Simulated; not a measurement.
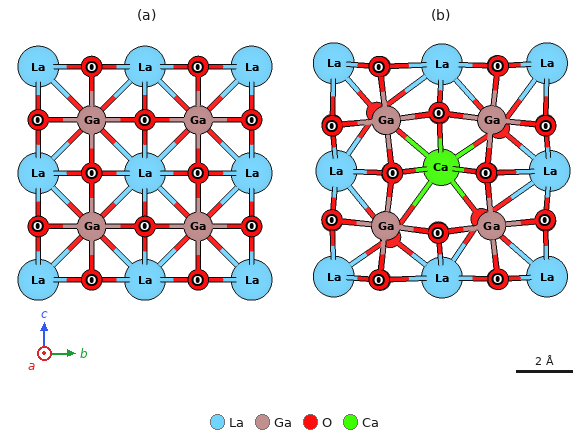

Left: perfect LaGaO3. Right: the same region with one point defect, after relaxing the atoms in a supercell of 40 sites. Style: ball-and-stick. Shown: the atoms within 6.0 Å of one point, in a slice 4.2 Å thick across the line of sight, along the a axis.

All numbers below come from an electronic-structure code, DFT, PBEsol, PAW, plane waves. Settings: plane-wave cutoff 420 eV; k-point mesh 1 × 1 × 1; mesh shifted by (0.25, 0.25, 0.25); collinear spin. Fermi-Dirac smearing of 0.01 eV. The axes drawn are those of the host's conventional cell.

What kind of defect was made?

Answer. A lanthanum atom is replaced by calcium.

The charge state of the cell is 0.

What does the relaxation do around it?

Answer. In the host the La atom has 12 O at 2.73 Å; the Ca atom ends with 8 O at 2.36 to 2.83 Å. Of the host's atoms, an oxygen atom moves furthest from its site, by 0.48 Å. The Ca atom itself moves about 0.23 Å from where it was put, the exact value depending on how a shift of the host is counted. The cell's net moment is 1.00 μB.

Limits of the set-up: the periodic images lie only 7.7 Å apart, so the values are limited by the cell's size.

Run time: the PBEsol relaxation behind this (40 atoms in its input) took 94 s of wall time on 7 threads of Arm Neoverse V2. The command was `dft run in.yaml --threads 7 --pin off --max-ram 13300MiB --runs-dir r --events-out ev --progress --plain`. The machine was shared with other jobs. The program was a development build.
